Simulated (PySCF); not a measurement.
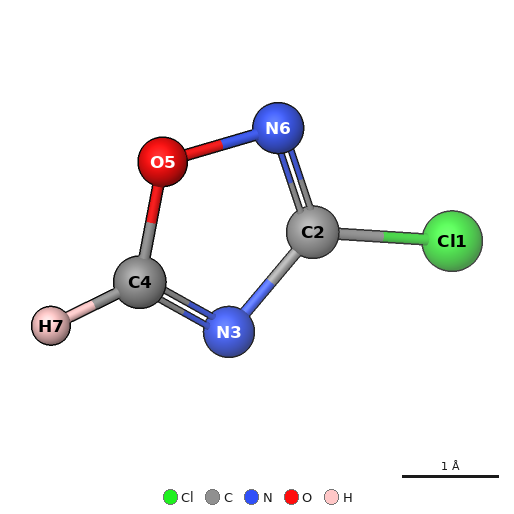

Orthographic view. Distant atoms are faded towards the background colour. The computed structure is the end point of a PBE0-D3(BJ)/def2-SVP optimisation. No frequency run is at hand to confirm it as a minimum.

Give the geometry as a Z-matrix, atoms in numerical order, with these reference atoms: 2 to 1; 3 to 2, 1; 4 to 3, 2, 1; 5 to 4, 3, 2; 6 to 2, 3, 4; 7 to 4, 3, 2.

```
Cl 
C    1   1.693
N    2   1.363   1   122.9
C    3   1.292   2   101.1   1   180.0
O    4   1.326   3   113.7   2     0.0
N    2   1.306   3   115.2   4     0.0
H    4   1.090   3   128.8   2   179.9
```

The PBE0-D3(BJ)/def2-SVP geometry optimisation behind this (7 atoms in its input) took 21 s on one thread of Arm Neoverse V1, with a peak memory of 0.37 GiB. The host was shared with other jobs.
